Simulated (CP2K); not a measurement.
# NEXAFS of trifluorosilane from linear-response TDDFT

Wanted: line positions and strengths at the Si L₂,₃ and F K edges of trifluorosilane.

Main program and level: CP2K 2026.2; linear-response TDDFT with core-valence separation, all-electron GAPW.

**1. The starting structure**

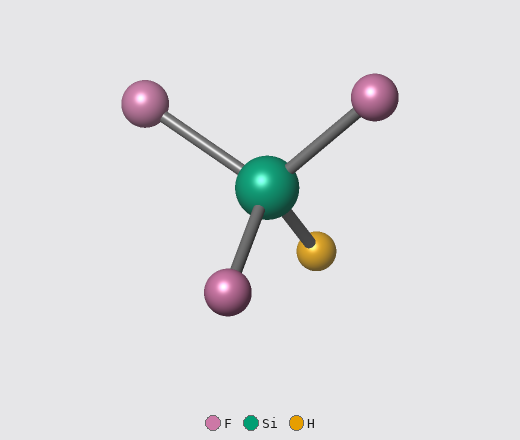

The starting structure, seen tilted (fluorine pink, silicon teal, hydrogen orange).

Bond lengths: F1–Si2 1.602 Å, Si2–F3 1.602 Å, Si2–F4 1.602 Å, Si2–H5 1.485 Å. Angles: F1–Si2–F3 109.2°, F1–Si2–F4 109.2°, F1–Si2–H5 109.7°, F3–Si2–F4 109.2°, F3–Si2–H5 109.7°, F4–Si2–H5 109.7°.

**2. Relaxing the start structure**

The start structure is a rough guess, built from the bonding pattern.

File run.inp:

```
&GLOBAL
  PROJECT mol
  RUN_TYPE GEO_OPT
  PRINT_LEVEL LOW
  PREFERRED_DIAG_LIBRARY SCALAPACK
&END GLOBAL
&MOTION
  &GEO_OPT
    OPTIMIZER BFGS
    MAX_ITER 60
    MAX_FORCE 6.0E-4
    MAX_DR 6.0E-3
    RMS_DR 3.0E-3
  &END GEO_OPT
&END MOTION
&FORCE_EVAL
  &DFT
    BASIS_SET_FILE_NAME BASIS_MOLOPT_UZH
    POTENTIAL_FILE_NAME POTENTIAL_UZH
    CHARGE 0
    &MGRID
      CUTOFF 320
      REL_CUTOFF 40
    &END MGRID
    &SCF
      EPS_SCF 1.0E-6
      MAX_SCF 60
    &END SCF
    &XC
      &XC_FUNCTIONAL PBE
      &END XC_FUNCTIONAL
    &END XC
  &END DFT
  &SUBSYS
    &CELL
      ABC 10 10 10
      PERIODIC XYZ
    &END CELL
    &TOPOLOGY
      &CENTER_COORDINATES
      &END CENTER_COORDINATES
    &END TOPOLOGY
    &COORD
      F    -0.679100    1.371300   -0.444300
      Si    0.003700    0.000400    0.026900
      F    -0.947900   -1.226600   -0.368600
      F     1.415800   -0.167300   -0.711700
      H     0.207500    0.022100    1.497700
    &END COORD
    &KIND F
      BASIS_SET TZV2P-MOLOPT-PBE-GTH-q7
      POTENTIAL GTH-PBE-q7
    &END KIND
    &KIND Si
      BASIS_SET TZV2P-MOLOPT-PBE-GTH-q4
      POTENTIAL GTH-PBE-q4
    &END KIND
    &KIND H
      BASIS_SET TZV2P-MOLOPT-PBE-GTH-q1
      POTENTIAL GTH-PBE-q1
    &END KIND
  &END SUBSYS
&END FORCE_EVAL
```

Command:

```
OMP_NUM_THREADS=2 cp2k.psmp -i run.inp -o run.out
```

Numbers of over 12 decimals in the logs are rounded to 6 here.

What it wrote:

```text
 [... set-up and first SCF ...]
    13 DIIS/Diag.  0.13E-05    0.4     0.00000063       -77.4442293073 -1.34E-12
  *** SCF run converged in    13 steps ***
  Electronic density on regular grids:        -25.9999948843        0.0000051157
  Core density on regular grids:               25.9999999989       -0.0000000011
  Total charge density on r-space grids:        0.0000051146
  Total charge density g-space grids:           0.0000051146
  Overlap energy of the core charge distribution:               2.65355e-08
[...]
Total charge density on r-space grids:        0.0000050101
  Total charge density g-space grids:           0.0000050101
  Overlap energy of the core charge distribution:               4.27823e-08
  Self energy of the core charge distribution:               -204.724538
  Core Hamiltonian energy:                                     57.317116
  Hartree energy:                                              85.635428
  Exchange-correlation energy:                                -15.674165
  Total energy:                                               -77.446158
 ENERGY| Total FORCE_EVAL ( QS ) energy [hartree]            -77.446158
```

Run time: 86 s. Hardware: 2 threads of Arm Neoverse V1, shared host; peak memory 0.59 GiB; 2.7 min of CPU time.

The optimisation converged. Bond lengths (Å): F1–Si2 1.583, Si2–F3 1.581, Si2–F4 1.583, Si–H 1.467.

**3. Si L₂,₃ edge, PBEh(45%), aug-pc-2**

One atom of each bonding pattern is excited: Si2 (bonded to 3 F and H).

File run.inp:

```
&GLOBAL
  PROJECT mol
  RUN_TYPE ENERGY
  PRINT_LEVEL LOW
  PREFERRED_DIAG_LIBRARY SCALAPACK
&END GLOBAL
&FORCE_EVAL
  &DFT
    BASIS_SET_FILE_NAME EMSL_BASIS_SETS
    POTENTIAL_FILE_NAME POTENTIAL
    AUTO_BASIS RI_XAS MEDIUM
    CHARGE 0
    &MGRID
      CUTOFF 300
      REL_CUTOFF 50
      NGRIDS 5
    &END MGRID
    &QS
      METHOD GAPW
    &END QS
    &POISSON
      PERIODIC NONE
      PSOLVER WAVELET
    &END POISSON
    &SCF
      SCF_GUESS ATOMIC
      EPS_SCF 1.0E-07
      MAX_SCF 60
    &END SCF
    &RELATIVISTIC
      METHOD ZORA
      ZORA_TYPE MP
      TRANSFORMATION ATOM
    &END RELATIVISTIC
    &XC
      &XC_FUNCTIONAL
        &HYB_GGA_XC_PBEH
          _BETA 0.45
        &END HYB_GGA_XC_PBEH
      &END XC_FUNCTIONAL
      &HF
        FRACTION 0.45
        &MEMORY
          MAX_MEMORY 3600
        &END MEMORY
      &END HF
    &END XC
    &XAS_TDP
      &DONOR_STATES
        DEFINE_EXCITED BY_INDEX
        ATOM_LIST 2
        STATE_TYPES 2p
        N_SEARCH 8
        LOCALIZE
      &END DONOR_STATES
      TAMM_DANCOFF T
      N_EXCITED 16
      EXCITATIONS RCS_SINGLET
      EXCITATIONS RCS_TRIPLET
      SOC
      GRID Si 150 200
      &KERNEL
        RI_REGION 3
        &XC_FUNCTIONAL
          &HYB_GGA_XC_PBEH
            _BETA 0.45
          &END HYB_GGA_XC_PBEH
        &END XC_FUNCTIONAL
        &EXACT_EXCHANGE
          FRACTION 0.45
        &END EXACT_EXCHANGE
      &END KERNEL
    &END XAS_TDP
    &LOCALIZE
    &END LOCALIZE
  &END DFT
  &SUBSYS
    &CELL
      ABC 11 11 11
      PERIODIC NONE
    &END CELL
    &TOPOLOGY
      &CENTER_COORDINATES
      &END CENTER_COORDINATES
    &END TOPOLOGY
    &COORD
      F    -0.689438    1.346856   -0.421942
      Si    0.008347    0.002844    0.039215
      F    -0.938214   -1.196507   -0.366688
      F     1.376701   -0.174596   -0.737476
      H     0.242604    0.021402    1.486892
    &END COORD
    &KIND F
      BASIS_SET aug-pc-2
      POTENTIAL ALL
    &END KIND
    &KIND Si
      BASIS_SET aug-pc-2
      POTENTIAL ALL
    &END KIND
    &KIND H
      BASIS_SET aug-pc-2
      POTENTIAL ALL
    &END KIND
  &END SUBSYS
&END FORCE_EVAL
```

What it wrote:

```text
[banner, memory and clock lines left out]
 [... set-up lines ...]
 [... banner ...]
 TOTAL NUMBERS AND MAXIMUM NUMBERS
  Total number of            - Atomic kinds:                                   3
                             - Atoms:                                          5
                             - Shell sets:                                    61
                             - Shells:                                        67
                             - Primitive Cartesian functions:                111
                             - Cartesian basis functions:                    249
                             - Spherical basis functions:                    211
  Maximum angular momentum of the orbital basis functions:                     3
 SCF PARAMETERS         Density guess:                                    ATOMIC
                        max_scf:                                              60
                        max_scf_history:                                       0
                        max_diis:                                              4
                        eps_scf:                                        1.00E-07
                        eps_scf_history:                                0.00E+00
                        eps_diis:                                       1.00E-01
                        eps_eigval:                                     1.00E-05
                        level_shift [a.u.]:                             0.000000
                        Mixing method:                           DIRECT_P_MIXING
                        No outer SCF
 Extrapolation method: initial_guess
 Number of electrons:                                                         42
 Number of occupied orbitals:                                                 21
 Number of molecular orbitals:                                                21
 Number of orbital functions:                                                211
 Number of independent orbital functions:                                    211
 SCF WAVEFUNCTION OPTIMIZATION
  Step     Update method      Time    Convergence         Total energy    Change
     1 P_Mix/Diag. 0.40E+00   22.2     0.53490255      -591.0460383421 -5.91E+02
     2 P_Mix/Diag. 0.40E+00    2.3     0.33978224      -590.9030366995  1.43E-01
     3 P_Mix/Diag. 0.40E+00    2.3     0.22044001      -590.8482541549  5.48E-02
     4 P_Mix/Diag. 0.40E+00    2.3     0.14480717      -590.8286318830  1.96E-02
     5 P_Mix/Diag. 0.40E+00    2.3     0.09564761      -590.8218730731  6.76E-03
     6 DIIS/Diag.  0.35E-02    2.3     0.07503709      -590.8197095725  2.16E-03
     7 DIIS/Diag.  0.27E-03    2.3     0.00022075      -590.8193648504  3.45E-04
     8 DIIS/Diag.  0.52E-04    2.3     0.00020958      -590.8193650400 -1.90E-07
     9 DIIS/Diag.  0.48E-04    2.3     0.00017121      -590.8193650427 -2.67E-09
    10 DIIS/Diag.  0.39E-04    2.3     0.00007828      -590.8193650441 -1.40E-09
    11 DIIS/Diag.  0.25E-05    2.3     0.00000145      -590.8193650478 -3.69E-09
    12 DIIS/Diag.  0.96E-06    2.3     0.00000040      -590.8193650478 -7.73E-12
    13 DIIS/Diag.  0.45E-06    2.3     0.00000019      -590.8193650478 -2.61E-12
    14 DIIS/Diag.  0.40E-07    2.3     0.00000002      -590.8193650478  2.96E-12
  *** SCF run converged in    14 steps ***
  Electronic density on regular grids:        -28.1810252677       13.8189747323
  Core density on regular grids:               42.0000000000        0.0000000000
  Hard and soft densities (Lebedev):         -256.6749059212     -242.8559351727
  Total Rho_soft + Rho1_hard - Rho1_soft      -41.9999960163
  Total charge density (r-space):               0.0000039837
  Total Rho_soft + Rho0_soft (g-space):         0.0000039348
  Overlap energy of the core charge distribution:               1.95021e-07
  Self energy of the core charge distribution:               -440.761050
  Core Hamiltonian energy:                                   -176.379482
  Hartree energy:                                              96.679845
  Exchange-correlation energy:                                -10.006421
  Hartree-Fock Exchange energy:                               -23.004460
  GAPW| Exc from hard and soft atomic rho1:                   -19.532694
  GAPW| local Eh = 1 center integrals:                        -17.815103
  Total energy:                                              -590.819365
  !===========================================================================!
  !                              XAS TDP                                      !
  !    Starting TDDFPT driven X-rays absorption spectroscopy calculations     !
  !===========================================================================!
  # Create and initialize the XAS_TDP environment
 LOCALIZE| The spread relative to a set of orbitals is computed
 LOCALIZE| Orbitals to be localized: Those with index between          1 and        8
 LOCALIZE| Spread defined by the Berry phase operator
 LOCALIZE| Optimal unitary transformation generated by Jacobi algorithm
  XAS_TDP| Reference calculation: Restricted Closed-Shell Kohn-Sham
  XAS_TDP| Tamm-Dancoff Approximation (TDA): On
  XAS_TDP| Transition Dipole Representation: VELOCITY
  XAS_TDP| EPS_PGF_XAS: 1.0E-05 (= EPS_PGF_ORB)
  XAS_TDP| EPS_FILTER: 1.0E-10
  XAS_TDP| Radial Grid(s) Info: Kind,  na,  nr
                                  Si, 150, 200
  XAS_TDP| RI Region's Radius:  3.00 Ang
  XAS_TDP| XC Kernel Functional(s) used for the kernel:
 [... set-up lines ...]
  XAS_TDP| Exact Exchange Kernel: Yes
  EXACT_EXCHANGE| Scale: 0.450
  EXACT_EXCHANGE| Potential : Coulomb
  EXACT_EXCHANGE| EPS_SCREENING: 1.0E-08
  XAS_TDP| Overlap matrix occupation:  1.00
  # Localizing core orbitals for better identification
    Spread Functional     sum_in -w_i ln(|z_in|^2)    sum_in w_i(1-|z_in|^2)
                          sum_in w_i(1-|z_in|^2)/n
    Initial Spread (Berry) :                 2.1531066279        2.1397082052
                                             0.2674635256
    Localization by iterative Jacobi rotation
    Localization  for spin   1 converged in    921 iterations
    Spread Functional     sum_in -w_i ln(|z_in|^2)    sum_in w_i(1-|z_in|^2)
                          sum_in w_i(1-|z_in|^2)/n
    Total Spread (Berry) :                   1.3141535227        1.3088061555
                                             0.1636007694
  # Diagonalize localized MOs wrt the KS matrix in the subspace of each excited
    atom for better donor state identification.
  # Assign the relevant subset of the    8  lowest energy MOs to excited atoms
                    Associated    Associated        Distance to   MO spread (Ang^2)
  Spin  MO index    atom index     atom kind    MO center (Ang)   -w_i ln(|z_ij|^2)
     1         1             2            Si          4.344E-06           4.705E-03
     1         5             2            Si          1.458E-03           1.074E-01
     1         6             2            Si          4.307E-04           1.017E-01
     1         7             2            Si          4.065E-04           1.017E-01
     1         8             2            Si          9.962E-04           1.014E-01
  # Integrating the xc kernel on the atomic grids ...
      Excited atom, natoms in RI_REGION:
                 2                    5
  # Computing the RI 3-center Coulomb integrals ...
  # Computing the RI 3-center Exchange integrals for batch    1(/   1) of 1 atoms of kind: Si
  # Start of calculations for donor state of type 2p for atom   2 of kind Si
    The following localized MO(s) have been associated with the donor state(s)
    based on the overlap with the components of a minimal STO basis:
                                             Spin   MO index     overlap(sum)
                                                1          6          1.49973
                                                1          7          1.49075
                                                1          8          1.17443
    The next best overlap for spin 1 is 0.00586 for MO with index    5
    Mulliken population analysis retricted to the associated MO(s) yields:
                                                  Spin  MO index     charge
                                                     1         6      1.001
                                                     1         7      1.001
                                                     1         8      1.001
    Calculations done:
    First singlet XAS excitation energy (eV):                103.746642
    First triplet XAS excitation energy (eV):                103.371465
    First SOC XAS excitation energy (eV):                    103.247036
  !===========================================================================!
  !     End of TDDFPT driven X-rays absorption spectroscopy calculations      !
  !===========================================================================!
 ENERGY| Total FORCE_EVAL ( QS ) energy [hartree]           -590.819365
```

Wall time 65 s (2 threads); peak memory 2.5 GiB; 2 min of CPU time.

211 basis functions. The leading line of an atom is its first one with 35 % of the strongest within 2.5 eV of its lowest line over the strength cut. The first lines with a strength over 0.0003, states within 0.01 eV together:

```
                     atom  energy (eV)  states  strength, one atom
Si2 (bonded to 3 F and H)       103.25       3              0.0003
                                103.47       1              0.0007
                                103.51       1              0.0008
                                103.52       1              0.0013
                                103.56       1              0.0041
                                103.58       2              0.0011
                                103.62       1              0.0043
```

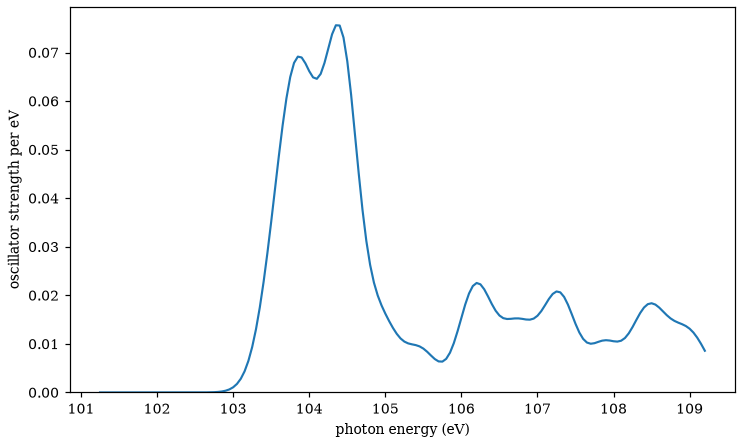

The Si L₂,₃ spectrum of all atoms, Gaussian full width 0.5 eV.

**4. GW2X correction, Si L₂,₃ edge**

Changed: GW2X switched on. The orbitals of the earlier run with this functional and basis are copied in, so most of the SCF is skipped.

Changes to run.inp since step 3:

```diff
@@ -25,3 +25,3 @@
     &SCF
-      SCF_GUESS ATOMIC
+      SCF_GUESS RESTART
       EPS_SCF 1.0E-07
@@ -72,2 +72,4 @@
       &END KERNEL
+      &GW2X
+      &END GW2X
     &END XAS_TDP
```

What it wrote:

```text
 [... SCF ...]
 Total energy:                                              -590.819365
 [...]
  # Start of calculations for donor state of type 2p for atom   2 of kind Si
    The following localized MO(s) have been associated with the donor state(s)
    based on the overlap with the components of a minimal STO basis:
                                             Spin   MO index     overlap(sum)
                                                1          6          1.49973
                                                1          7          1.49075
                                                1          8          1.17443
    The next best overlap for spin 1 is 0.00586 for MO with index    5
    Mulliken population analysis retricted to the associated MO(s) yields:
                                                  Spin  MO index     charge
                                                     1         6      1.001
                                                     1         7      1.001
                                                     1         8      1.001
    - GW2X correction for donor MO with spin  1 and MO index    6:
                             iteration                convergence (eV)
                                     1                        0.973449
                                     2                        3.729536
                                     3                        0.295456
                                     4                        0.250248
[...]
Final GW2X shift for this donor MO (eV):   3.620742
    - GW2X correction for donor MO with spin  1 and MO index    7:
                             iteration                convergence (eV)
[...]
Final GW2X shift for this donor MO (eV):   3.624411
    - GW2X correction for donor MO with spin  1 and MO index    8:
                             iteration                convergence (eV)
[...]
6                        0.171773
                                     7                        0.006240
      Final GW2X shift for this donor MO (eV):   3.594232
    Calculations done:
    First singlet XAS excitation energy (eV):                107.341009
    First triplet XAS excitation energy (eV):                106.992780
    First SOC XAS excitation energy (eV):                    106.863567
    Ionization potentials for XPS (GW2X + SOC):              110.848308
                                                             110.274964
                                                             110.198785
  !===========================================================================!
  !     End of TDDFPT driven X-rays absorption spectroscopy calculations      !
  !===========================================================================!
 ENERGY| Total FORCE_EVAL ( QS ) energy [hartree]           -589.396813
```

Wall time 39 s (2 threads); peak memory 2.8 GiB; 69 s of CPU time.

The closing ENERGY line (-589.397 Ha) differs from the SCF total energy (-590.819 Ha); it is printed after the GW2X step and isn't used here.

The lowest line over the strength cut lies at 107.07 eV, against 103.25 eV (PBEh(45%), aug-pc-2).

Core ionisation energies at this level: Si2 110.20/110.27/110.85 eV; the 2p½ level lies 0.61 eV above the 2p3/2 pair.

(Continued in part 2 of 3.)

[Banner, clock and machine lines of the logs are left out without a mark of their own.]

[Logs are printed without paths, hosts, clocks, repeated set-up lines and the standing remarks that a program may print on its own settings, such as how far it seeks lower states.]

[Hosts, paths, dates, database ids (printed as entryN), source tags and the programs' standing remarks are cut or masked in the printed files.]
